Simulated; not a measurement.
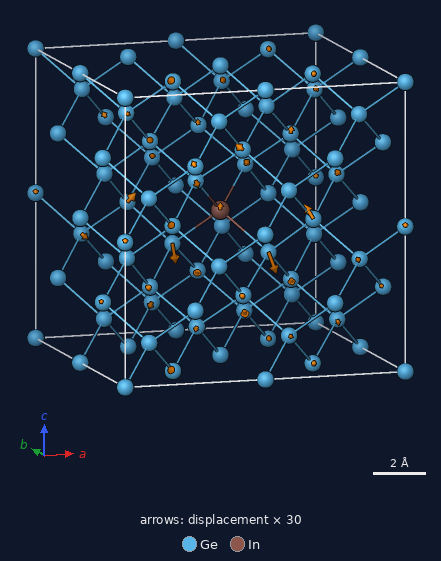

A relaxation of a defect cell of composition Ge63In. The starting structure is drawn; orange arrows show the displacements, 30 times their true length.

A ball-and-stick model of the cell of the calculation, seen slightly off an axis.

These are results of DFT, HSE06, PAW, plane waves, not measurements. Set-up: plane-wave cutoff 420 eV; k-point mesh 1 × 1 × 1; mesh shifted by (0.25, 0.25, 0.25); collinear spin; atoms relaxed in a fixed cell; force threshold 0.03 eV/Å; at most 80 steps.

Q: Which element moves most?

A: Germanium: up to 0.033 Å, against 0.011 Å for indium.

Q: What happened in the run?

A: Over 2 geometry steps the energy falls by 27.3 meV per cell of the calculation. The largest force component goes from 0.29 to 0.008 eV/Å. A Ge atom moves most: 0.033 Å along [1 0 −3]. Largest moves by element: Ge 0.033 Å, In 0.011 Å. The lattice vectors keep their values. Some distances before and after: Ge–In 2.561 → 2.591 Å, Ge–Ge 2.447 → 2.465 Å, Ge–In 2.559 → 2.543 Å, Ge–Ge 2.438 → 2.425 Å.

Time and hardware: the HSE06 relaxation behind this (64 atoms in its input) took 2.4 min on one NVIDIA GB200 GPU, with 8 threads of Arm Neoverse V2. The host was shared, so the time is rough. The program was a development build.
